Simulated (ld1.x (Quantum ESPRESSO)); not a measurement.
# A PAW potential for F, from input to tests

Do these settings give a usable potential? It is generated, then checked for transferability, scattering, ghosts and hardness.

The numbers are computed with ld1.x (Quantum ESPRESSO) 7.5 (PBEsol, scalar-relativistic, spin-unpolarised reference atom).

**1. Starting point**

The settings as typed:

```json
{
  "element": "fluorine (F, Z = 9)",
  "type": "PAW",
  "frozen core": "[He]",
  "valence charge": "7",
  "reference configuration": "2s2 2p5",
  "partial waves": "2s (bound): rcut 0.70, rcutus 0.75 bohr; 2s channel at -1.9 Ry: rcut 0.70, rcutus 0.75 bohr; 2p (bound): rcut 1.30, rcutus 1.55 bohr; 2p channel at 0.8 Ry: rcut 1.30, rcutus 1.55 bohr; 3d channel at -0.2 Ry: rcut 1.05, rcutus 1.40 bohr",
  "local potential": "all-electron potential smoothed inside 0.95 bohr (lloc = -2)",
  "core correction": "Bessel-smoothed model core inside 0.45 bohr",
  "augmentation charge": "BG, radius 0.60 bohr"
}
```

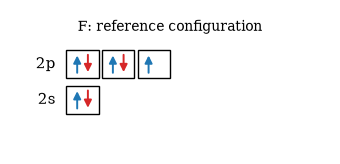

The outer shells as boxes. The arrows follow Hund's rule for the drawing; the calculation itself is spin-unpolarised.

An earlier all-electron run gives the scale for the radii.

All-electron outer shells of the reference configuration (PBEsol, scalar-relativistic, ld1.x):

```json
{"shell": "1s", "level (eV)": "-661.16", "outermost node (bohr)": "–", "outermost maximum (bohr)": "0.11"}
{"shell": "2s", "level (eV)": "-29.72", "outermost node (bohr)": "0.24", "outermost maximum (bohr)": "0.76"}
{"shell": "2p", "level (eV)": "-11.05", "outermost node (bohr)": "–", "outermost maximum (bohr)": "0.71"}
```

**2. The generation run**

File F.in:

```
 &input
   title='F', zed=9., rel=1, dft='PBESOL', iswitch=3,
   config='[He] 2s2 2p5 3d-2',
   nld=3, rlderiv=1.70, eminld=-4.0, emaxld=5.0, deld=0.02
 /
 &inputp
   pseudotype=3, lpaw=.true., tm=.true., lloc=-2, rcloc=0.95,
   nlcc=.true., new_core_ps=.true., rcore=0.45,
   which_augfun='BG', rmatch_augfun=0.60,
   file_pseudopw='F.UPF', file_wfcaegen='ae.wfc', file_wfcncgen='nc.wfc', file_beta='beta', file_chi='chi', file_wfcusgen='us.wfc'
 /
5
2S  1  0   2.00   0.00  0.70  0.75  0.0
2S  1  0   0.00  -1.90  0.70  0.75  0.0
2P  2  1   5.00   0.00  1.30  1.55  0.0
2P  2  1   0.00   0.80  1.30  1.55  0.0
3D  3  2  -2.00  -0.20  1.05  1.40  0.0
 &test
   configts(1)='2s2 2p5'
 /
```

Started as:

```
$ ld1.x < F.in > F.out
```

What the program wrote to F.out (without the banner and most projector matrices):

```text
     Program LD1 v.7.5

     !!!!!!!!!!!!!!!!!!! WARNING !!!!!!!!!!!!!!!!!!!!!!!
     Message from routine ld1_readin:
     US requires at least two energies per channel 3D
     !!!!!!!!!!!!!!!!!!!!!!!!!!!!!!!!!!!!!!!!!!!!!!!!!!!
     --------------------------- All-electron run ----------------------------

     F
     scalar relativistic calculation

     atomic number is  9.00
     dft =PBESOL   lsd =0 sic =0 latt =0  beta=0.20 tr2=1.0E-14
     Exchange-correlation= PBESOL
                           (   1   4  10   8   0   0   0)
     mesh =1105 r(mesh) =  99.76081 a.u. xmin = -7.00 dx = 0.01250
     1 Ry =  13.60569312 eV, c = 137.03599908

     n l     nl                  e(Ry)          e(Ha)          e(eV)
     1 0     1S 1( 2.00)       -48.5945       -24.2973      -661.1624
     2 0     2S 1( 2.00)        -2.1844        -1.0922       -29.7204
     2 1     2P 1( 5.00)        -0.8123        -0.4061       -11.0517

     final scf error:  4.9E-15 reached in  22 iterations

     Etot =    -198.896219 Ry,     -99.448109 Ha,   -2706.120913 eV

     Ekin =     198.653027 Ry,      99.326514 Ha,    2702.812129 eV
     Encl =    -476.966171 Ry,    -238.483086 Ha,   -6489.455357 eV
     Eh   =      99.223089 Ry,      49.611545 Ha,    1349.998902 eV
     Exc  =     -19.806164 Ry,      -9.903082 Ha,    -269.476588 eV

     normalization and overlap integrals

     s(1S/1S) =  1.000000  <r> =   0.1767  <r2> =    0.0421  r(max) =   0.1139
     s(2S/2S) =  1.000000  <r> =   1.0060  <r2> =    1.2343  r(max) =   0.7617
     s(2P/2P) =  1.000000  <r> =   1.1047  <r2> =    1.6352  r(max) =   0.7066

     ------------------------ End of All-electron run ------------------------

     --------------------- Generating PAW atomic setup --------------------

      Generating local potential from pseudized AE potential:
      Matching radius rcloc =   0.9500
      Enforcing V''(0)=0 (lloc=-2)

      Local pseudo, rcloc= 0.954 Estimated cut-off energy=    33.98 Ry

      Computing core charge for nlcc:

       r > 0.45 : true rho core
      Core charge pseudized with two Bessel functions
      Integrated core pseudo-charge :   0.65
      Wfc-us  2S rcutus= 0.743  Estimated cut-off energy=    79.93 Ry
      Wfc-us  2S rcutus= 0.743  Estimated cut-off energy=    80.40 Ry
      Wfc-us  2P rcutus= 1.534  Estimated cut-off energy=    33.87 Ry
      Wfc-us  2P rcutus= 1.534  Estimated cut-off energy=    59.09 Ry
      Wfc-us  3D rcutus= 1.388  Estimated cut-off energy=    52.33 Ry

     Required augmentation: BG   radius:    0.600000
     Message from routine us2paw:
     WARNING: using Bloechl style augmentation functions is not a good idea, as analytical overlap are not implemented in pwscf: use BESSEL or GAUSS instead.
     Message from routine us2paw:
     WARNING: using Bloechl style augmentation functions is not a good idea, as analytical overlap are not implemented in pwscf: use BESSEL or GAUSS instead.
     Message from routine us2paw:
     WARNING: using Bloechl style augmentation functions is not a good idea, as analytical overlap are not implemented in pwscf: use BESSEL or GAUSS instead.
     Message from routine us2paw:
     WARNING: using Bloechl style augmentation functions is not a good idea, as analytical overlap are not implemented in pwscf: use BESSEL or GAUSS instead.
     [... 1 repeated line left out ...]
     WARNING: using Bloechl style augmentation functions is not a good idea, as analytical overlap are not implemented in pwscf: use BESSEL or GAUSS instead.
     [... 1 repeated line left out ...]
     WARNING: using Bloechl style augmentation functions is not a good idea, as analytical overlap are not implemented in pwscf: use BESSEL or GAUSS instead.
     [... 1 repeated line left out ...]
     WARNING: using Bloechl style augmentation functions is not a good idea, as analytical overlap are not implemented in pwscf: use BESSEL or GAUSS instead.
     [... 1 repeated line left out ...]
     WARNING: using Bloechl style augmentation functions is not a good idea, as analytical overlap are not implemented in pwscf: use BESSEL or GAUSS instead.
     [... 1 repeated line left out ...]
     WARNING: using Bloechl style augmentation functions is not a good idea, as analytical overlap are not implemented in pwscf: use BESSEL or GAUSS instead.
     [... 1 repeated line left out ...]
     WARNING: using Bloechl style augmentation functions is not a good idea, as analytical overlap are not implemented in pwscf: use BESSEL or GAUSS instead.
     [... 1 repeated line left out ...]
     WARNING: using Bloechl style augmentation functions is not a good idea, as analytical overlap are not implemented in pwscf: use BESSEL or GAUSS instead.
     [... 1 repeated line left out ...]
     WARNING: using Bloechl style augmentation functions is not a good idea, as analytical overlap are not implemented in pwscf: use BESSEL or GAUSS instead.
     [... 1 repeated line left out ...]
     WARNING: using Bloechl style augmentation functions is not a good idea, as analytical overlap are not implemented in pwscf: use BESSEL or GAUSS instead.
     [... 1 repeated line left out ...]
     WARNING: using Bloechl style augmentation functions is not a good idea, as analytical overlap are not implemented in pwscf: use BESSEL or GAUSS instead.
     [... 1 repeated line left out ...]
     WARNING: using Bloechl style augmentation functions is not a good idea, as analytical overlap are not implemented in pwscf: use BESSEL or GAUSS instead.
     [... 1 repeated line left out ...]
     WARNING: using Bloechl style augmentation functions is not a good idea, as analytical overlap are not implemented in pwscf: use BESSEL or GAUSS instead.
     [... 1 repeated line left out ...]
     WARNING: using Bloechl style augmentation functions is not a good idea, as analytical overlap are not implemented in pwscf: use BESSEL or GAUSS instead.
     [... 1 repeated line left out ...]
     WARNING: using Bloechl style augmentation functions is not a good idea, as analytical overlap are not implemented in pwscf: use BESSEL or GAUSS instead.
     [... 1 repeated line left out ...]
     WARNING: using Bloechl style augmentation functions is not a good idea, as analytical overlap are not implemented in pwscf: use BESSEL or GAUSS instead.
     [... 1 repeated line left out ...]
     WARNING: using Bloechl style augmentation functions is not a good idea, as analytical overlap are not implemented in pwscf: use BESSEL or GAUSS instead.
     [... 1 repeated line left out ...]
     WARNING: using Bloechl style augmentation functions is not a good idea, as analytical overlap are not implemented in pwscf: use BESSEL or GAUSS instead.
     [... 1 repeated line left out ...]
     WARNING: using Bloechl style augmentation functions is not a good idea, as analytical overlap are not implemented in pwscf: use BESSEL or GAUSS instead.
     [... 1 repeated line left out ...]
     WARNING: using Bloechl style augmentation functions is not a good idea, as analytical overlap are not implemented in pwscf: use BESSEL or GAUSS instead.
     [... 1 repeated line left out ...]
     WARNING: using Bloechl style augmentation functions is not a good idea, as analytical overlap are not implemented in pwscf: use BESSEL or GAUSS instead.
     [... 1 repeated line left out ...]
     WARNING: using Bloechl style augmentation functions is not a good idea, as analytical overlap are not implemented in pwscf: use BESSEL or GAUSS instead.
     [... 1 repeated line left out ...]
     WARNING: using Bloechl style augmentation functions is not a good idea, as analytical overlap are not implemented in pwscf: use BESSEL or GAUSS instead.
     [... 1 repeated line left out ...]
     WARNING: using Bloechl style augmentation functions is not a good idea, as analytical overlap are not implemented in pwscf: use BESSEL or GAUSS instead.
     Gaussians generated with zeta:    87.890625

     Estimated PAW energy =  -58.468200 Ryd

     The PAW screened D coefficients
     0.77178     0.68913     0.00000     0.00000     0.00000
     0.68913     0.61529     0.00000     0.00000     0.00000
     0.00000     0.00000    -1.10649    -0.64773     0.00000
     0.00000     0.00000    -0.64773    -0.60546     0.00000
     0.00000     0.00000     0.00000     0.00000    -0.02333

     The PAW descreened D coefficients (US)
     0.50697     0.44934     0.00000     0.00000     0.00000
     0.44934     0.39821     0.00000     0.00000     0.00000
     0.00000     0.00000     5.50261     2.87980     0.00000
     0.00000     0.00000     2.87980     1.13900     0.00000
     0.00000     0.00000     0.00000     0.00000    -0.04947

     ------------------- End of pseudopotential generation -------------------

     [... the all-electron block is printed once more ...]


     Computing logarithmic derivative in   1.70582
     Computing logarithmic derivative in   1.70582
     Computing the partial wave expansion
     R is outside the sphere for l=    0 j= 0.00
     R is outside the sphere for l=    0 j= 0.00
     R is outside the sphere for l=    1 j= 0.00
     R is outside the sphere for l=    1 j= 0.00
     R is outside the sphere for l=    2 j= 0.00

     ---------------------- Testing the pseudopotential ----------------------

     F
     scalar relativistic calculation

     atomic number is  9.00   valence charge is  7.00
     dft = SLA  PW   PSX  PSC   lsd =0 sic =0 latt =0  beta=0.20 tr2=1.0E-14
     mesh =1105 r(mesh) =  99.76081 xmin = -7.00 dx = 0.01250

     n l     nl             e AE (Ry)        e PS (Ry)    De AE-PS (Ry)
     1 0     2S   1( 2.00)       -2.18441       -2.18444        0.00003
     2 1     2P   1( 5.00)       -0.81228       -0.81228        0.00000

     eps = 8.2E-15  iter =  5

     Etot =    -198.896219 Ry,     -99.448109 Ha,   -2706.120913 eV
     Etotps =   -58.468266 Ry,     -29.234133 Ha,    -795.501286 eV

     Ekin =      50.294487 Ry,      25.147244 Ha,     684.291358 eV
     Encl =    -131.371454 Ry,     -65.685727 Ha,   -1787.399691 eV
     Ehrt =      42.414859 Ry,      21.207430 Ha,     577.083562 eV
     Ecxc =     -19.806159 Ry,      -9.903079 Ha,    -269.476515 eV
     (Ecc =      -1.503032 Ry,      -0.751516 Ha,     -20.449795 eV)

     ---------------------- End of pseudopotential test ----------------------
```

Run time: 1.7 s. Hardware: 1 thread of Neoverse-V1, shared host. (Generation and the later configuration tests together.)

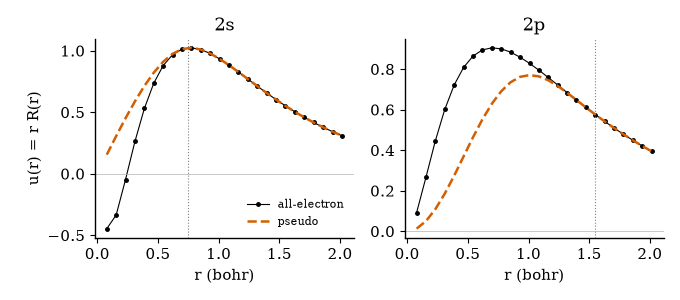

Bound waves of the atom and their pseudo partners (2s, 2p), with the matching radii dotted. The curves join 26 sampled radii.

(Continued in part 2 of 2.)
